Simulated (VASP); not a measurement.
# CdTe (F-43m): a series in uniaxial stress along [111], part 2 of 2

Strain engineering needs slopes: what does uniaxial stress along [111] do to the lattice and the band edges of CdTe?

VASP 6.6.1, plane waves and PAW; the level of theory is named at each step.

So far. Step 5 (Band edges, r2SCAN with spin-orbit coupling): The run ends at a pressure of 2.53 GPa, with forces up to 0.021 eV/Å.

**6. The table**

Runs beyond LDA use the data sets made with LDA; this shifts their levels slightly, and their total energies have another zero (at TB-mBJ, which has no energy functional, they mean nothing).

The other members went through these steps as far as the tables show, with the same cutoff and, step by step, the same mesh; 41 runs are not shown. The session took 3.6 core hours (wall time by ranks) on a shared machine.

| strain along the axis (%) | strain across the axis (%) | stress along the axis, tension positive (GPa) | energy above the unstrained row (meV/atom) | gap on the mesh, LDA (eV) |
| --- | --- | --- | --- | --- |
| -2.000 | 0.619 | -1.095 | 2.468 | 0.577 |
| -1.500 | 0.465 | -0.828 | 1.422 | 0.593 |
| -1.000 | 0.309 | -0.558 | 0.667 | 0.609 |
| -0.500 | 0.161 | -0.268 | 0.191 | 0.625 |
| 0 | 0.000 | -0.003 | 0.000 | 0.644 |
| 0.500 | -0.140 | 0.272 | 0.094 | 0.625 |
| 1.000 | -0.288 | 0.561 | 0.483 | 0.606 |
| 1.500 | -0.432 | 0.846 | 1.149 | 0.586 |
| 2.000 | -0.575 | 1.132 | 2.112 | 0.564 |

Slopes at zero strain, from cubics through all rows: strain ratio -0.299, stress over strain 56 GPa.

Band edges at TB-mBJ with spin-orbit coupling, counted from the valence-band top at Γ, spin-orbit pairs averaged, with one row partly withheld:

| strain along the axis (%) | gap (eV) | conduction band at Γ (eV) | Δ or X valley along z (eV) | Δ or X valley along x (eV) | L valley along [111] (eV) | L valley along [-111] (eV) | second valence level below the top (eV) | third valence level below the top (eV) |
| --- | --- | --- | --- | --- | --- | --- | --- | --- |
| -2.000 | 1.602 | 1.603 | 2.822 | 2.822 | 2.173 | 2.408 | 0.099 | 0.880 |
| -1.500 | 1.613 | 1.614 | 2.865 | 2.865 | 2.229 | 2.405 | 0.074 | 0.865 |
| -1.000 | 1.623 | 1.623 | 2.901 | 2.901 | 2.285 | 2.402 | 0.050 | 0.850 |
| -0.500 | 1.631 | 1.631 | 2.925 | 2.925 | 2.339 | 2.399 | 0.026 | 0.836 |
| 0 | 1.640 | 1.640 | 2.945 | 2.945 | 2.396 | 2.396 | 0.000 | 0.823 |
| 0.500 | 1.620 | 1.620 | 2.933 | 2.933 | ? | 2.367 | 0.025 | 0.835 |
| 1.000 | 1.600 | 1.601 | 2.917 | 2.917 | 2.454 | 2.339 | 0.049 | 0.848 |
| 1.500 | 1.579 | 1.579 | 2.889 | 2.889 | 2.482 | 2.311 | 0.073 | 0.862 |
| 2.000 | 1.556 | 1.556 | 2.857 | 2.857 | 2.511 | 2.282 | 0.096 | 0.877 |

Conduction masses, in electron masses:

| strain along the axis (%) | conduction mass at Γ, along the axis | conduction mass at Γ, across it |
| --- | --- | --- |
| -2.000 | 0.150 | 0.135 |
| -1.500 | 0.147 | 0.135 |
| -1.000 | 0.144 | 0.136 |
| -0.500 | 0.142 | 0.137 |
| 0 | 0.139 | 0.139 |
| 0.500 | 0.136 | 0.140 |
| 1.000 | 0.133 | 0.141 |
| 1.500 | 0.131 | 0.142 |
| 2.000 | 0.128 | 0.143 |

Band edges at r2SCAN with spin-orbit coupling, counted from the valence-band top at Γ, spin-orbit pairs averaged:

| strain along the axis (%) | gap (eV) | conduction band at Γ (eV) | Δ or X valley along z (eV) | Δ or X valley along x (eV) | L valley along [111] (eV) | L valley along [-111] (eV) | second valence level below the top (eV) | third valence level below the top (eV) |
| --- | --- | --- | --- | --- | --- | --- | --- | --- |
| -2.000 | 1.057 | 1.059 | 2.401 | 2.401 | 1.750 | 2.015 | 0.102 | 0.897 |
| -1.500 | 1.068 | 1.069 | 2.444 | 2.444 | 1.811 | 2.010 | 0.077 | 0.882 |
| -1.000 | 1.078 | 1.078 | 2.485 | 2.485 | 1.872 | 2.004 | 0.052 | 0.867 |
| -0.500 | 1.086 | 1.086 | 2.516 | 2.516 | 1.931 | 1.999 | 0.027 | 0.853 |
| 0 | 1.094 | 1.094 | 2.539 | 2.539 | 1.994 | 1.994 | 0.000 | 0.839 |
| 0.500 | 1.073 | 1.073 | 2.526 | 2.526 | 2.028 | 1.962 | 0.026 | 0.852 |
| 1.000 | 1.052 | 1.052 | 2.504 | 2.504 | 2.061 | 1.931 | 0.051 | 0.865 |
| 1.500 | 1.029 | 1.029 | 2.473 | 2.473 | 2.094 | 1.899 | 0.076 | 0.880 |
| 2.000 | 1.005 | 1.005 | 2.438 | 2.438 | 2.126 | 1.867 | 0.101 | 0.896 |

Conduction masses, in electron masses:

| strain along the axis (%) | conduction mass at Γ, along the axis | conduction mass at Γ, across it |
| --- | --- | --- |
| -2.000 | 0.097 | 0.090 |
| -1.500 | 0.096 | 0.090 |
| -1.000 | 0.094 | 0.090 |
| -0.500 | 0.092 | 0.090 |
| 0 | 0.091 | 0.091 |
| 0.500 | 0.089 | 0.091 |
| 1.000 | 0.088 | 0.092 |
| 1.500 | 0.086 | 0.092 |
| 2.000 | 0.085 | 0.092 |

**7. Working out the slope**

The quantity to fit is the splitting of the L valleys ([111] less [-111]) at TB-mBJ with spin-orbit coupling: -0.235, -0.176, -0.117, -0.060, 0.000, 0.115, 0.172, 0.229 eV in the rows shown.

A least-squares parabola through the 8 rows shown, with d the strain along the axis less the strain across it, in %: E = − 9.05e-5 d² + 0.08936 d − 3.79e-4 (eV), r.m.s. residual 3.5e-4 eV.

For the withheld row, d = 0.6401, the fit gives 0.0568 eV.

**8. The withheld row**

The calculation gives 0.0582 eV, so the prediction is 0.0014 eV too low, more than twice the residual of the fit.

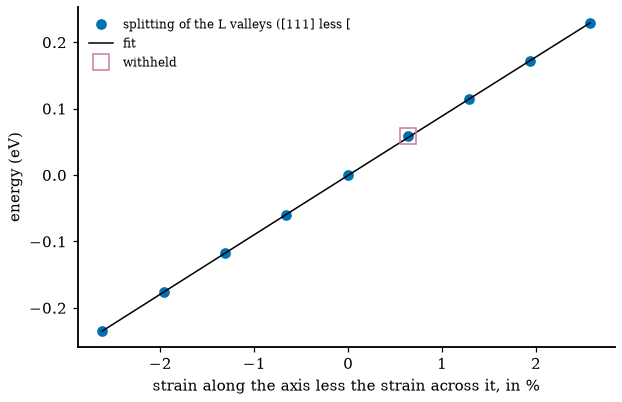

The rows, the fit and the withheld row.

The splitting is Ξu times 8/9 of d, with d as a fraction, so the linear term gives Ξu = 10.1 eV.

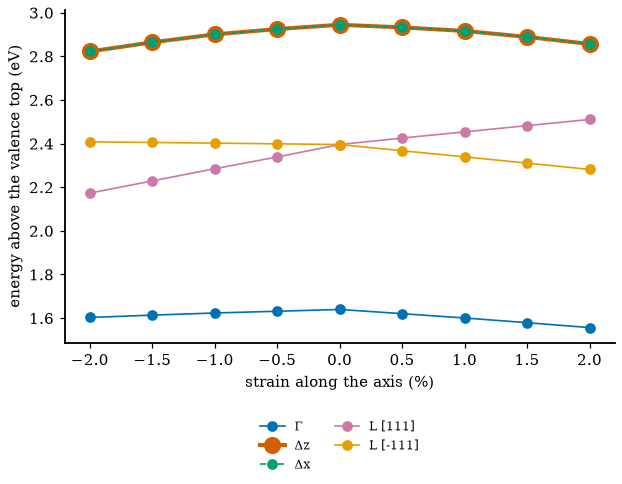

Conduction valleys at TB-mBJ with spin-orbit coupling.

**9. Outcome**

```yaml
poisson_ratio: 0.299
young_s_modulus_along_the_axis: 56 GPa
gap_of_the_unstrained_cell_tb_mbj_with_spin_orbit_coupling: 1.64 eV
gap_of_the_unstrained_cell_r2scan_with_spin_orbit_coupling: 1.09 eV
shear_deformation_potential_u_of_the_l_valleys: 10.1 eV
error_of_the_predicted_row: -1.4 meV
```

**Reading.** As a check, the curvature of the energy gives 55 GPa for the same modulus (energy per volume = E/2 × strain²), 0 % from the slope of the stress. At TB-mBJ with spin-orbit coupling the lowest conduction valley is Γ throughout, and the gap runs between 1.56 and 1.64 eV. At r2SCAN with spin-orbit coupling the lowest conduction valley is Γ throughout, and the gap runs between 1.01 and 1.09 eV. Hole masses are left out throughout, since the top bands are degenerate or cross in many series; of conduction masses, those of the Γ, L and (for Si and Ge under (001) strain) Δ valleys are kept where they change by under an eighth between rows. TB-mBJ is a potential fitted for gaps; it has no energy functional, so its total energies and forces mean nothing, and its bands tend to come out too narrow. r2SCAN opens gaps somewhat over GGA but leaves them below measured values as a rule. Δ or X levels are the lowest on their line, refined by a parabola unless they lie at X; the gap is read from all points sampled and can differ from the lowest valley by some meV, or by tens of meV where strain moves the valence top off Γ. Temperature, zero-point motion and excitons are left out.

Wall times in the study that this comes from, which may hold more runs than are used here (VASP, CdTe, 2 atoms, cutoff 450 eV), on shared hosts:

| run | level | k-mesh | hardware | runs | wall time |
| --- | --- | --- | --- | --- | --- |
| cell relaxation | LDA | 8×8×8 | 12 MPI ranks of Intel Xeon 6975P-C (Granite Rapids) | 2 | 2.8 to 4.2 s each |
| relaxation of atoms | LDA | 8×8×8 | 3 MPI ranks of Intel Xeon 6975P-C (Granite Rapids) | 24 | 4.6 to 16 s each |
| SCF and bands | TB-mBJ, spin-orbit | 7×7×7 | 3 MPI ranks of Intel Xeon 6975P-C (Granite Rapids) | 9 | 1.9 to 4 min each |
| SCF and bands | r2SCAN, spin-orbit | 7×7×7 | 3 MPI ranks of Intel Xeon 6975P-C (Granite Rapids) | 9 | 2.5 to 4.9 min each |

[Lines on the potential files, build, host, timing and source positions are cut from VASP's logs without a mark.]

[Logs are printed without paths, hosts, clocks, repeated set-up lines and the standing remarks that a program may print on its own settings, such as how far it seeks lower states.]

[Hosts, paths, dates, database ids (printed as entryN), source tags and the programs' standing remarks are cut or masked in the printed files.]

[In band tables of VASP the shares of atoms and orbitals are scaled to a sum of 1 inside the atoms' spheres.]
